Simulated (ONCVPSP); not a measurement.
Pseudopotential generation for Yb

Ytterbium (Yb, Z = 70), core [Kr] 4d10, reference valence 4f14 5s2 5p6 6s2, valence charge 24. Level asked for: ONCV potential, PBE, scalar-relativistic, made with ONCVPSP 4.0.1.

### The input
```
# ATOM AND REFERENCE CONFIGURATION
# atsym  z   nc   nv     iexc    psfile
  Yb 70.00    9    4        4      upf
#
#   n    l    f
    1    0    2.00
    2    0    2.00
    2    1    6.00
    3    0    2.00
    3    1    6.00
    3    2   10.00
    4    0    2.00
    4    1    6.00
    4    2   10.00
    4    3   14.00
    5    0    2.00
    5    1    6.00
    6    0    2.00
#
# PSEUDOPOTENTIAL AND OPTIMIZATION
# lmax
    3
#
#   l,   rc,      ep,       ncon, nbas, qcut
    0    1.70    0.00    3    7    5.60
    1    1.55    0.00    5    9    4.90
    2    1.80    0.24    3    6    6.00
    3    1.05    0.00    4    8   17.60
#
# LOCAL POTENTIAL
# lloc, lpopt,  rc(5),   dvloc0
    4    5    0.95    4.00
#
# VANDERBILT-KLEINMAN-BYLANDER PROJECTORs
# l, nproj, debl
    0    2    1.20
    1    2    1.30
    2    1    1.20
    3    2    1.70
#
# MODEL CORE CHARGE
# icmod, fcfact, rcfact
    3    2.75    1.35
#
# LOG DERIVATIVE ANALYSIS
# epsh1, epsh2, depsh
   -4.00    5.00    0.02
#
# OUTPUT GRID
# rlmax, drl
    6.00    0.01
#
# TEST CONFIGURATIONS
# ncnf
    4
# nvcnf
#   n    l    f
    4
    4    3   14.00
    5    0    2.00
    5    1    6.00
    6    0    1.00
#
    4
    4    3   14.00
    5    0    2.00
    5    1    6.00
    6    0    0.00
#
    4
    4    3   13.00
    5    0    2.00
    5    1    6.00
    6    0    0.00
#
    5
    4    3   14.00
    5    0    2.00
    5    1    6.00
    6    0    0.00
    5    2    1.00
#
```

Hardware: 1 CPU thread, shared host.

Run as:
```bash
oncvpsp.x < Yb.dat > Yb.out
```

### Output (extracts)
```
ONCVPSP  (Optimized Norm-Conservinng Vanderbilt PSeudopotential)
scalar-relativistic version 4.0.1

ONCVPSP  (Optimized Norm-Conservinng Vanderbilt PSeudopotential)
scalar-relativistic version 4.0.1 03/01/2019

While it is not required under the terms of the GNU GPL, it is
suggested that you cite D. R. Hamann, Phys. Rev. B 88, 085117 (2013)
in any publication utilizing these pseudopotentials.

sratom123: lschfb convergence ERROR n,l,iter=   4   3   2
```

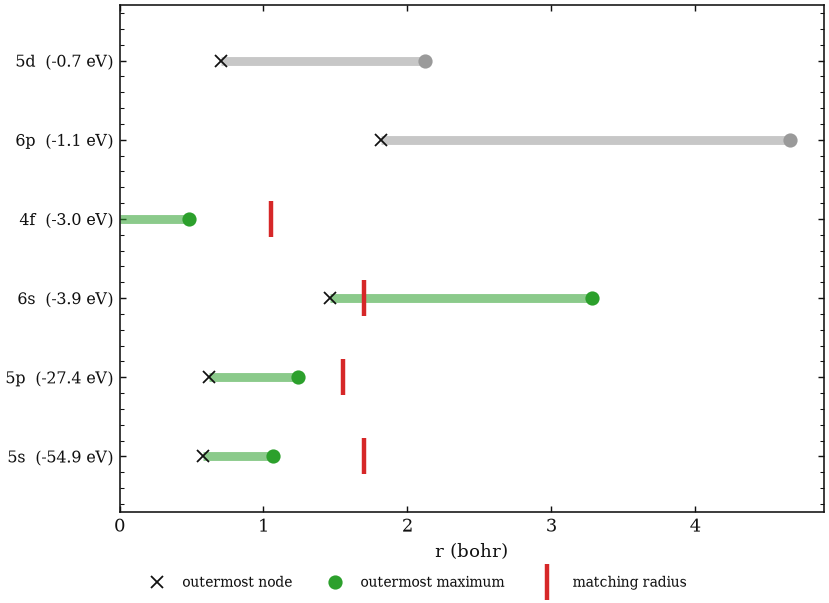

Figure 1. Outer shells of the all-electron reference atom: each bar runs from the outermost node (or the nucleus) to the outermost maximum of u(r); the tick is the radius chosen for the pseudo-wave. Shells without a tick have no pseudo-wave of their own. Levels, nodes and maxima are from ld1.x, scalar-relativistic.

- Radii against the shells: 5s: 1.70 bohr, outside the maximum; 5p: 1.55 bohr, outside the maximum; 6s: 1.70 bohr, between node and maximum; 4f: 1.05 bohr, outside the maximum.

### What the run reported

| quantity | value |
| --- | --- |
| outcome | refused by the program |

### What went wrong

The generator stopped with the message “sratom123: lschfb convergence ERROR n,l,iter= 4 3 2”. In words: the all-electron bound-state solver failed for one shell.

Run time: the ONCVPSP run behind this lasted 0.04 s of wall time on one thread (processor not recorded).
